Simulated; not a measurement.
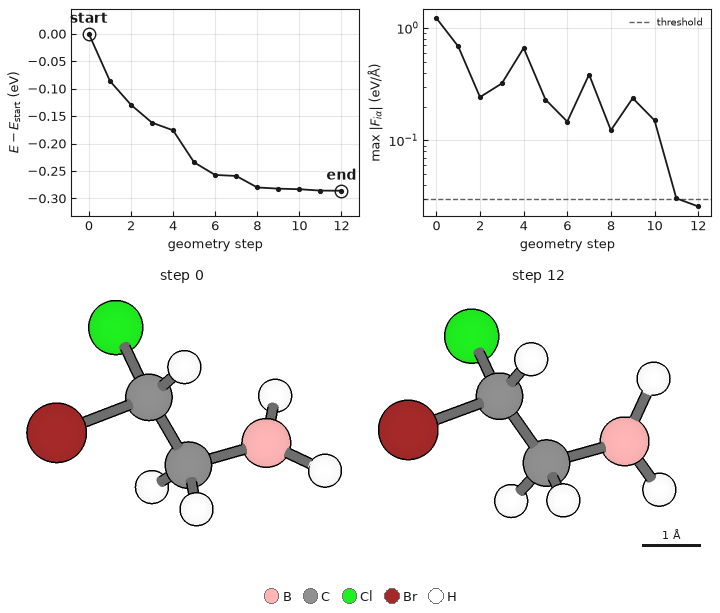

First and last geometry of a relaxation of C₂H₅BBrCl (coarse preliminary run), with the history of the run. Style: ball-and-stick. Shown at a tilt.

The start comes from a force field.

The calculation used an electronic-structure code, RKS PBE-D4/def2-SVP.

The input:
```yaml
crystal:
  periodic: [false, false, false]
  atoms:
    - {symbol: B, position_ang: [-1.422200, 0.251200, -0.342900]}
    - {symbol: C, position_ang: [-0.102000, -0.520300, -0.342400]}
    - {symbol: C, position_ang: [0.981400, 0.242200, 0.375000]}
    - {symbol: Cl, position_ang: [0.768300, 0.342400, 2.140300]}
    - {symbol: Br, position_ang: [2.706600, -0.676500, 0.107500]}
    - {symbol: H, position_ang: [-2.016500, 0.575900, 0.658000]}
    - {symbol: H, position_ang: [-1.931000, 0.622200, -1.377100]}
    - {symbol: H, position_ang: [0.244200, -0.672400, -1.402600]}
    - {symbol: H, position_ang: [-0.261500, -1.487300, 0.181900]}
    - {symbol: H, position_ang: [1.115800, 1.271500, 0.005300]}
basis:
  gaussian: {orbitals: def2-SVP}
hamiltonian: {xc: pbe, dispersion: d4}
relax: {f_tol: 0.03, max_steps: 200}
```

Launched with:
```bash
dft run in.yaml --threads 4 --pin off --events-out ev --progress --plain --max-ram 10444MiB
```

Question: What do the curves and the structures tell?

Answer: It converged. After 12 geometry steps the energy has fallen by 0.286 eV. Largest force component: 1.2 eV/Å at the start, 0.026 eV/Å at the end. The largest move after the best rigid fit is that of H7, 1.19 Å. Largest moves by element: H 1.19 Å, Cl 0.31 Å, C 0.11 Å, Br 0.09 Å, B 0.05 Å. Among the contacts that change: B1–C2 1.529 → 1.566 Å, C3–Cl4 1.781 → 1.798 Å, B1–H6 1.208 → 1.217 Å, C2–C3 1.507 → 1.513 Å. Bond angles that change, for instance: H8–C2–H9 111.8° → 104.2°, B1–C2–H8 109.5° → 104.0°, Cl4–C3–Br5 105.4° → 110.4°. Among other motions, groups turn about B1–C2 by about 80°.

| step | E − E(0), eV | largest force component, eV/Å |
| --- | --- | --- |
| 0 | 0.0000 | 1.2226 |
| 1 | -0.0858 | 0.6860 |
| 2 | -0.1293 | 0.2426 |
| 3 | -0.1619 | 0.3209 |
| 4 | -0.1758 | 0.6639 |
| 5 | -0.2342 | 0.2308 |
| 6 | -0.2572 | 0.1468 |
| 7 | -0.2590 | 0.3855 |
| 8 | -0.2800 | 0.1230 |
| 9 | -0.2821 | 0.2374 |
| 10 | -0.2832 | 0.1507 |
| 11 | -0.2857 | 0.0305 |
| 12 | -0.2859 | 0.0258 |

Cost: the run behind this (10 atoms in its input) took 20 s of wall time on 4 threads of Arm Neoverse V1. The host was shared, and the program was a development build.
